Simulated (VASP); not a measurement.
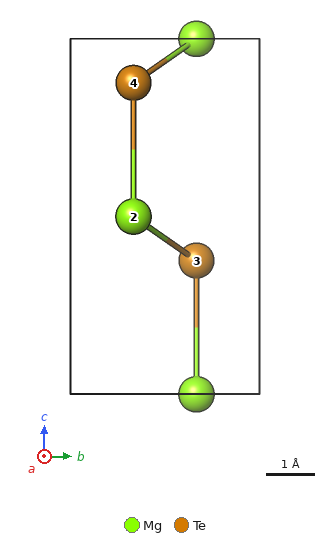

The structure (ball-and-stick view of the cell of the calculation, along the a axis; atoms are numbered from 1 in the order of the input).

# Single-point calculation of MgTe

The run: single-point calculation of MgTe (4 atoms in the cell). Method and program: DFT, plane waves, PAW, settings varied from a PBE run (VASP 6.6.1).

The structure was built on a prototype by a generator. The geometry comes from this level: r2SCAN (a point of a series of strains).

INCAR:
```
ENCUT = 520.000000
SIGMA = 0.020000
EDIFF = 1.00e-07
GGA = PE
PREC = Accurate
IBRION = -1
ISIF = 2
ISMEAR = -1
NBANDS = 16
NSW = 0
LASPH = .TRUE.
LCHARG = .FALSE.
LWAVE = .FALSE.
LREAL = .FALSE.
IVDW = 11
NELM = 63
```

KPOINTS:
```
KPOINTS created by Atomic Simulation Environment
0
Gamma
6 6 4
0 0 0
```

POSCAR:
```
Mg Te
 1.0000000000000000
     4.5776356442216786    0.0000000000000000   -0.0000000000000000
    -2.2888178221108393    3.9643487571651188    0.0000000000000000
    -0.0000000000000000   -0.0000000000000000    7.4550892654692760
 Mg  Te
   2   2
Cartesian
  0.0000000000000001  2.6428991714434114 -0.0045330795403065
  2.2888178221108388  1.3214495857217057  3.7230115531943304
  0.0000000000000001  2.6428991714434114  2.8001915540912847
  2.2888178221108388  1.3214495857217057  6.5277361868259227
```

Run on 1 CPU thread, shared host.

Launch command:
```bash
mpirun -np 1 vasp_std
```

OSZICAR:
```
N       E                     dE             d eps       ncg     rms          rms(c)
DAV:   1     0.557629480529E+02    0.55763E+02   -0.52406E+03   672   0.762E+02
DAV:   2    -0.853077644339E+01   -0.64294E+02   -0.58920E+02   984   0.112E+02
DAV:   3    -0.131046722972E+02   -0.45739E+01   -0.45561E+01   920   0.323E+01
DAV:   4    -0.131886204338E+02   -0.83948E-01   -0.83944E-01   880   0.531E+00
DAV:   5    -0.131899943404E+02   -0.13739E-02   -0.13739E-02   936   0.649E-01    0.402E+00
DAV:   6    -0.128461077821E+02    0.34389E+00   -0.39824E-01   712   0.261E+00    0.268E+00
DAV:   7    -0.127991658802E+02    0.46942E-01   -0.30710E-01   824   0.229E+00    0.126E+00
DAV:   8    -0.128049343368E+02   -0.57685E-02   -0.18515E-02   736   0.682E-01    0.253E-01
DAV:   9    -0.128047382501E+02    0.19609E-03   -0.62601E-04   816   0.152E-01    0.117E-01
DAV:  10    -0.128051366837E+02   -0.39843E-03   -0.69079E-04   736   0.124E-01    0.500E-02
DAV:  11    -0.128051114356E+02    0.25248E-04   -0.54607E-05   888   0.311E-02    0.869E-03
DAV:  12    -0.128051166677E+02   -0.52320E-05   -0.10650E-05   736   0.159E-02    0.991E-03
DAV:  13    -0.128051170335E+02   -0.36579E-06   -0.12815E-06   848   0.546E-03    0.186E-03
DAV:  14    -0.128051170725E+02   -0.39033E-07   -0.46162E-08   664   0.112E-03
   1 F= -.13691327E+02 E0= -.13691327E+02  d E =-.196701E-10
```

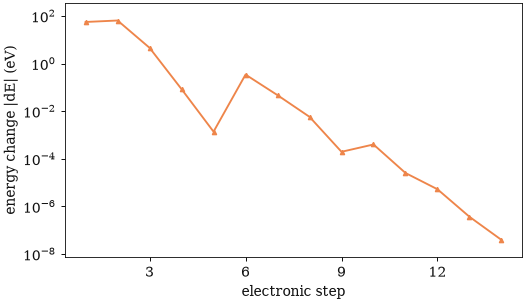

Convergence of the self-consistent field: energy change |dE| against the electronic step. It takes 14 electronic steps. The density is held fixed in the first few steps, and dE rises again when its update begins.

Parts of OUTCAR:
```
k-points           NKPTS =     21   k-points in BZ     NKDIM =     21   number of bands    NBANDS=     16

   NELECT =      16.0000    total number of electrons

   dimension x,y,z NGX =    36 NGY =   36 NGZ =   56
   dimension x,y,z NGXF=    72 NGYF=   72 NGZF=  112

  energy-cutoff  :      520.00
  volume of cell :      135.29
      direct lattice vectors                 reciprocal lattice vectors
     4.577635644  0.000000000  0.000000000     0.218453385  0.126124120  0.000000000
    -2.288817822  3.964348757  0.000000000     0.000000000  0.252248241  0.000000000
     0.000000000  0.000000000  7.455089265     0.000000000  0.000000000  0.134136556

 k-points in reciprocal lattice and weights: KPOINTS created by Atomic Simulation Env
   0.00000000  0.00000000  0.00000000       0.007
   0.16666667  0.00000000  0.00000000       0.042
   0.33333333  0.00000000  0.00000000       0.042
   0.50000000  0.00000000  0.00000000       0.021
   0.16666667  0.16666667  0.00000000       0.042
   0.33333333  0.16666667  0.00000000       0.083
   0.33333333  0.33333333  0.00000000       0.014
   0.00000000  0.00000000  0.25000000       0.014
   0.16666667  0.00000000  0.25000000       0.083
   0.33333333  0.00000000  0.25000000       0.083
   0.50000000  0.00000000  0.25000000       0.042
   0.16666667  0.16666667  0.25000000       0.083
   0.33333333  0.16666667  0.25000000       0.167
   0.33333333  0.33333333  0.25000000       0.028
   0.00000000  0.00000000  0.50000000       0.007
   0.16666667  0.00000000  0.50000000       0.042
   0.33333333  0.00000000  0.50000000       0.042
   0.50000000  0.00000000  0.50000000       0.021
   0.16666667  0.16666667  0.50000000       0.042
   0.33333333  0.16666667  0.50000000       0.083
   0.33333333  0.33333333  0.50000000       0.014

 E-fermi :   2.2933

 k-point     1 :       0.0000    0.0000    0.0000
  band No.  band energies     occupation
      1      -8.3176      2.00000
      2      -7.7215      2.00000
      3      -1.3450      2.00000
      4       1.3998      2.00000
      5       1.3998      2.00000
      6       1.8785      2.00000
      7       1.8785      2.00000
      8       1.8814      2.00000
      9       4.3334      0.00000
     10       4.8566      0.00000
     11       7.1577      0.00000
     12       7.1577      0.00000
     13       7.5146      0.00000
     14       8.1198      0.00000
     15       8.1198      0.00000
     16       9.1172      0.00000

 k-point     2 :       0.1667    0.0000    0.0000
  band No.  band energies     occupation
      1      -8.2026      2.00000
      2      -7.6593      2.00000
      3      -1.1764      2.00000
      4       0.5563      2.00000
      5       0.9487      2.00000
      6       1.1710      2.00000
      7       1.7529      2.00000
      8       1.7762      2.00000
      9       5.2368      0.00000
     10       5.5806      0.00000
     11       6.8885      0.00000
     12       7.4590      0.00000
     13       7.5103      0.00000
     14       8.0763      0.00000
     15       8.1784      0.00000
     16       8.6788      0.00000

 k-point     3 :       0.3333    0.0000    0.0000
  band No.  band energies     occupation
      1      -7.9277      2.00000
      2      -7.5501      2.00000
      3      -0.9191      2.00000
      4      -0.3958      2.00000
      5      -0.1578      2.00000
      6       0.8169      2.00000
      7       1.3214      2.00000
      8       1.5516      2.00000
      9       5.2937      0.00000
     10       5.8129      0.00000
     11       6.4739      0.00000
     12       7.5175      0.00000
     13       7.7490      0.00000
     14       8.6805      0.00000
     15       8.8356      0.00000
     16       9.7246      0.00000

 k-point     4 :       0.5000    0.0000    0.0000
  band No.  band energies     occupation
      1      -7.7383      2.00000
      2      -7.5300      2.00000
      3      -1.1753      2.00000
      4      -0.7168      2.00000
      5      -0.0639      2.00000
      6       0.6692      2.00000
      7       0.8941      2.00000
      8       1.4424      2.00000
      9       5.0548      0.00000
     10       5.7531      0.00000
     11       6.1431      0.00000
     12       7.3740      0.00000
     13       8.5131      0.00000
     14       8.5494      0.00000
     15       9.0169      0.00000
     16      10.2753      0.00000

 k-point     5 :       0.1667    0.1667    0.0000
  band No.  band energies     occupation
      1      -8.0053      2.00000
      2      -7.5731      2.00000
      3      -0.9108      2.00000
      4      -0.0441      2.00000
      5      -0.0308      2.00000
      6       0.7834      2.00000
      7       1.3798      2.00000
      8       1.4789      2.00000
      9       6.1084      0.00000
     10       6.3171      0.00000
     11       6.6374      0.00000
     12       6.7579      0.00000
     13       7.5139      0.00000
     14       7.9767      0.00000
     15       8.5041      0.00000
     16       9.1185      0.00000

 k-point     6 :       0.3333    0.1667    0.0000
  band No.  band energies     occupation
      1      -7.7461      2.00000
      2      -7.5245      2.00000
      3      -0.9507      2.00000
      4      -0.6041      2.00000
      5      -0.0656      2.00000
      6       0.2661      2.00000
      7       0.9577      2.00000
      8       1.0150      2.00000
      9       5.8275      0.00000
     10       6.1247      0.00000
     11       6.6381      0.00000
     12       7.5040      0.00000
     13       8.0832      0.00000
     14       8.7073      0.00000
     15       8.8737      0.00000
     16       9.4533      0.00000

 k-point     7 :       0.3333    0.3333    0.0000
  band No.  band energies     occupation
      1      -7.5819      2.00000
      2      -7.5819      2.00000
      3      -0.6657      2.00000
      4      -0.6657      2.00000
      5      -0.4452      2.00000
      6       0.4877      2.00000
      7       0.4877      2.00000
      8       0.5290      2.00000
      9       5.4314      0.00000
     10       7.5587      0.00000
     11       7.5587      0.00000
     12       8.0278      0.00000
     13       8.2200      0.00000
     14       8.2200      0.00000
     15       9.1260      0.00000
     16       9.1260      0.00000

 k-point     8 :       0.0000    0.0000    0.2500
  band No.  band energies     occupation
      1      -8.2420      2.00000
      2      -7.8230      2.00000
      3      -1.0088      2.00000
      4       1.0923      2.00000
      5       1.4637      2.00000
      6       1.4637      2.00000
      7       1.8015      2.00000
      8       1.8015      2.00000
      9       5.0082      0.00000
     10       5.0293      0.00000
     11       7.1919      0.00000
     12       7.1919      0.00000
     13       7.2824      0.00000
     14       7.8368      0.00000
     15       7.8368      0.00000
     16       9.1958      0.00000

 k-point     9 :       0.1667    0.0000    0.2500
  band No.  band energies     occupation
      1      -8.1325      2.00000
      2      -7.7501      2.00000
      3      -0.9089      2.00000
      4       0.5186      2.00000
      5       0.7373      2.00000
      6       1.2482      2.00000
      7       1.5460      2.00000
      8       1.6737      2.00000
      9       5.5437      0.00000
     10       5.7744      0.00000
     11       6.8233      0.00000
     12       7.2314      0.00000
     13       7.5684      0.00000
     14       7.6178      0.00000
     15       8.4350      0.00000
     16       8.8505      0.00000

 k-point    10 :       0.3333    0.0000    0.2500
  band No.  band energies     occupation
      1      -7.8761      2.00000
      2      -7.6094      2.00000
      3      -0.9971      2.00000
      4      -0.5229      2.00000
      5       0.1532      2.00000
      6       0.9070      2.00000
      7       1.3468      2.00000
      8       1.4216      2.00000
      9       5.1861      0.00000
     10       5.5866      0.00000
     11       6.5931      0.00000
     12       7.3106      0.00000
     13       7.8884      0.00000
     14       8.5699      0.00000
     15       9.1736      0.00000
     16       9.7500      0.00000

 k-point    11 :       0.5000    0.0000    0.2500
  band No.  band energies     occupation
      1      -7.7073      2.00000
      2      -7.5599      2.00000
      3      -1.2828      2.00000
      4      -0.9653      2.00000
      5       0.3403      2.00000
      6       0.7630      2.00000
      7       1.1206      2.00000
      8       1.3040      2.00000
      9       5.0299      0.00000
     10       5.1967      0.00000
     11       6.6349      0.00000
     12       6.8746      0.00000
     13       7.7962      0.00000
     14       8.4543      0.00000
     15      10.4048      0.00000
     16      10.4286      0.00000

 k-point    12 :       0.1667    0.1667    0.2500
  band No.  band energies     occupation
      1      -7.9474      2.00000
      2      -7.6425      2.00000
      3      -0.8651      2.00000
      4      -0.2347      2.00000
      5       0.2799      2.00000
      6       0.7634      2.00000
      7       1.2517      2.00000
      8       1.4838      2.00000
      9       5.8036      0.00000
     10       6.3222      0.00000
     11       6.7886      0.00000
     12       6.9186      0.00000
     13       7.5466      0.00000
     14       7.8338      0.00000
     15       8.5583      0.00000
     16       9.0769      0.00000

 k-point    13 :       0.3333    0.1667    0.2500
  band No.  band energies     occupation
      1      -7.7135      2.00000
      2      -7.5566      2.00000
      3      -1.0876      2.00000
      4      -0.8254      2.00000
      5       0.1688      2.00000
      6       0.5236      2.00000
      7       0.8291      2.00000
      8       1.2349      2.00000
      9       5.5798      0.00000
     10       6.2293      0.00000
     11       6.5303      0.00000
     12       7.0584      0.00000
     13       7.5665      0.00000
     14       8.6693      0.00000
     15       9.3785      0.00000
     16       9.6454      0.00000

 k-point    14 :       0.3333    0.3333    0.2500
  band No.  band energies     occupation
      1      -7.5796      2.00000
      2      -7.5796      2.00000
      3      -0.8929      2.00000
      4      -0.8929      2.00000
      5      -0.3339      2.00000
      6       0.3419      2.00000
      7       0.8930      2.00000
      8       0.8930      2.00000
      9       5.8980      0.00000
     10       6.4555      0.00000
     11       6.4555      0.00000
     12       7.9139      0.00000
     13       8.3616      0.00000
     14       8.3616      0.00000
     15       9.5485      0.00000
     16       9.8109      0.00000

 k-point    15 :       0.0000    0.0000    0.5000
  band No.  band energies     occupation
      1      -8.0450      2.00000
      2      -8.0450      2.00000
      3      -0.1080      2.00000
      4      -0.1080      2.00000
      5       1.6260      2.00000
      6       1.6260      2.00000
      7       1.6260      2.00000
      8       1.6260      2.00000
      9       5.3314      0.00000
     10       5.3314      0.00000
     11       7.4125      0.00000
     12       7.4125      0.00000
     13       7.4125      0.00000
     14       7.4125      0.00000
     15       7.8456      0.00000
     16       7.8456      0.00000

 k-point    16 :       0.1667    0.0000    0.5000
  band No.  band energies     occupation
      1      -7.9514      2.00000
      2      -7.9514      2.00000
      3      -0.2322      2.00000
      4      -0.2322      2.00000
      5       1.0911      2.00000
      6       1.0911      2.00000
      7       1.4486      2.00000
      8       1.4486      2.00000
      9       5.9590      0.00000
     10       5.9590      0.00000
     11       6.8012      0.00000
     12       6.8012      0.00000
     13       7.9540      0.00000
     14       7.9540      0.00000
     15       7.9812      0.00000
     16       7.9812      0.00000

 k-point    17 :       0.3333    0.0000    0.5000
  band No.  band energies     occupation
      1      -7.7465      2.00000
      2      -7.7465      2.00000
      3      -0.8730      2.00000
      4      -0.8730      2.00000
      5       0.9062      2.00000
      6       0.9062      2.00000
      7       1.1451      2.00000
      8       1.1451      2.00000
      9       5.3998      0.00000
     10       5.3998      0.00000
     11       6.5505      0.00000
     12       6.5505      0.00000
     13       8.8094      0.00000
     14       8.8094      0.00000
     15       9.1493      0.00000
     16       9.1493      0.00000

 k-point    18 :       0.5000    0.0000    0.5000
  band No.  band energies     occupation
      1      -7.6331      2.00000
      2      -7.6331      2.00000
      3      -1.2584      2.00000
      4      -1.2584      2.00000
      5       0.9976      2.00000
      6       0.9976      2.00000
      7       1.0121      2.00000
      8       1.0121      2.00000
      9       5.1065      0.00000
     10       5.1065      0.00000
     11       6.1453      0.00000
     12       6.1453      0.00000
     13       8.9175      0.00000
     14       8.9175      0.00000
     15       9.7304      0.00000
     16       9.7304      0.00000

 k-point    19 :       0.1667    0.1667    0.5000
  band No.  band energies     occupation
      1      -7.8006      2.00000
      2      -7.8006      2.00000
      3      -0.6241      2.00000
      4      -0.6241      2.00000
      5       0.8478      2.00000
      6       0.8478      2.00000
      7       1.1067      2.00000
      8       1.1067      2.00000
      9       6.0577      0.00000
     10       6.0577      0.00000
     11       6.8935      0.00000
     12       6.8935      0.00000
     13       7.5820      0.00000
     14       7.5820      0.00000
     15       8.6903      0.00000
     16       8.6903      0.00000

 k-point    20 :       0.3333    0.1667    0.5000
  band No.  band energies     occupation
      1      -7.6348      2.00000
      2      -7.6348      2.00000
      3      -1.0898      2.00000
      4      -1.0898      2.00000
      5       0.4622      2.00000
      6       0.4622      2.00000
      7       1.1687      2.00000
      8       1.1687      2.00000
      9       5.6122      0.00000
     10       5.6122      0.00000
     11       6.7643      0.00000
     12       6.7643      0.00000
     13       7.9909      0.00000
     14       7.9909      0.00000
     15       9.2856      0.00000
     16       9.2856      0.00000

 k-point    21 :       0.3333    0.3333    0.5000
  band No.  band energies     occupation
      1      -7.5773      2.00000
      2      -7.5773      2.00000
      3      -1.0518      2.00000
      4      -1.0518      2.00000
      5      -0.0312      2.00000
      6      -0.0312      2.00000
      7       1.2625      2.00000
      8       1.2625      2.00000
      9       5.7615      0.00000
     10       5.7615      0.00000
     11       7.0237      0.00000
     12       7.0237      0.00000
     13       8.4429      0.00000
     14       8.4429      0.00000
     15       9.2470      0.00000
     16       9.2470      0.00000

  Total      -0.56729    -0.56729    -0.58298     0.00000     0.00000     0.00000
  in kB      -6.71817    -6.71817    -6.90397     0.00000     0.00000     0.00000
  external pressure =       -6.78 kB  Pullay stress =        0.00 kB

 POSITION                                       TOTAL-FORCE (eV/Angst)
 -----------------------------------------------------------------------------------
      0.00000      2.64290      7.45056         0.000000      0.000000     -0.001213
      2.28882      1.32145      3.72301        -0.000000      0.000000     -0.001213
      0.00000      2.64290      2.80019         0.000000      0.000000      0.001213
      2.28882      1.32145      6.52774        -0.000000     -0.000000      0.001213
 -----------------------------------------------------------------------------------
    total drift:                               -0.000000     -0.000000      0.000931

  FREE ENERGIE OF THE ION-ELECTRON SYSTEM (eV)
  ---------------------------------------------------
  free  energy   TOTEN  =       -13.6913274947 eV

  energy  without entropy=      -13.6913274946  energy(sigma->0) =      -13.69132749
```

Key numbers:

- outcome: converged
- space group (tolerance 0.01 Å): P6₃mc (186)
- electrons treated: 16
- free energy: −13.6913 eV
- Fermi energy: 2.293 eV
- band gap: 2.45 eV
- pressure: −0.68 GPa
- largest force (length of the vector): 0.001 eV/Å
- wall time: 45 s
- peak memory: 0.25 GiB

Remarks:

Settings chosen away from the usual ones: IVDW = 11; NELM = 63.

Hardware: one MPI rank of Intel Xeon Platinum 8488C. The machine was shared with other jobs.
